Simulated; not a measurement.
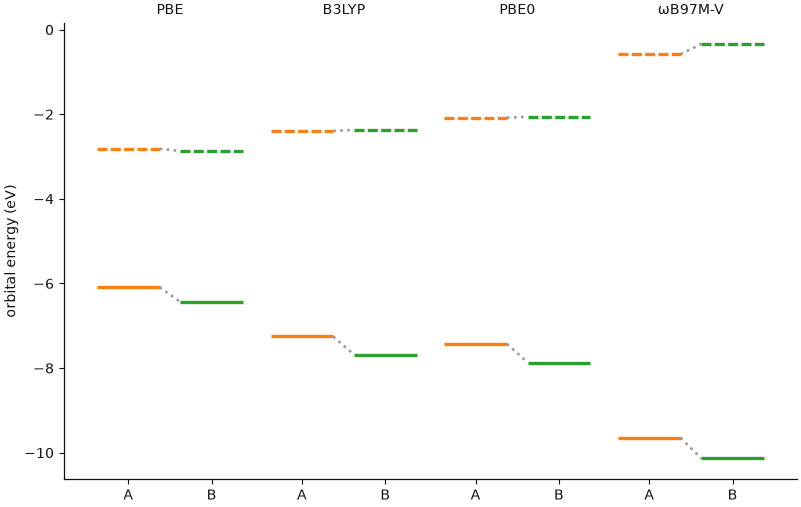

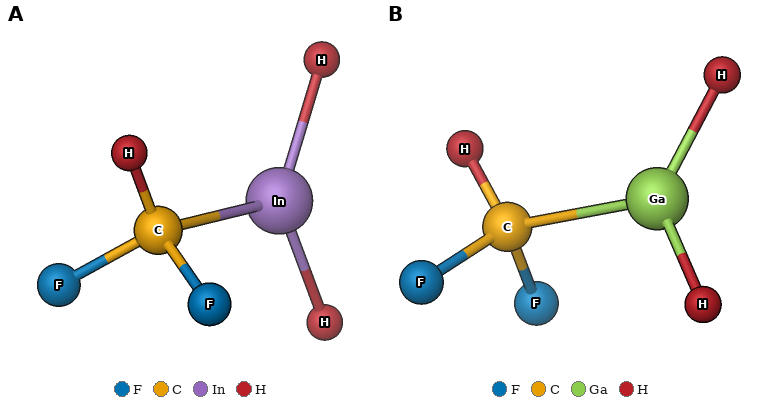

One change: A, CH₃F₂In (SMILES F[CH](F)[InH2]), becomes B, CH₃F₂Ga (SMILES F[CH](F)[GaH2]). InH₂ on C is replaced by GaH₂. HOMO (solid) and LUMO (dashed) computed in def2-TZVPP at PBE0-D4/def2-TZVP geometries, both minima by their frequencies, gas phase.

Question: What does the change do to HOMO and LUMO?

Answer: PBE: the HOMO falls by 0.35 eV, the LUMO falls by 0.05 eV, and the separation goes from 3.27 to 3.57 eV. B3LYP: the HOMO falls by 0.43 eV, the LUMO rises by 0.03 eV, and the separation goes from 4.86 to 5.32 eV. PBE0: the HOMO falls by 0.44 eV, the LUMO rises by 0.03 eV, and the separation goes from 5.35 to 5.82 eV. ωB97M-V: the HOMO falls by 0.49 eV, the LUMO rises by 0.24 eV, and the separation goes from 9.07 to 9.80 eV.

Question: Do the functionals agree on the effect?

Answer: Not on every direction; the HOMO shift lies between −0.49 and −0.35 eV and the LUMO shift between −0.05 and 0.24 eV, while the separations themselves differ by up to 6.2 eV between functionals.

Known limits of this run: core potentials past krypton; spin-orbit coupling is left out, and with In it can shift these values.
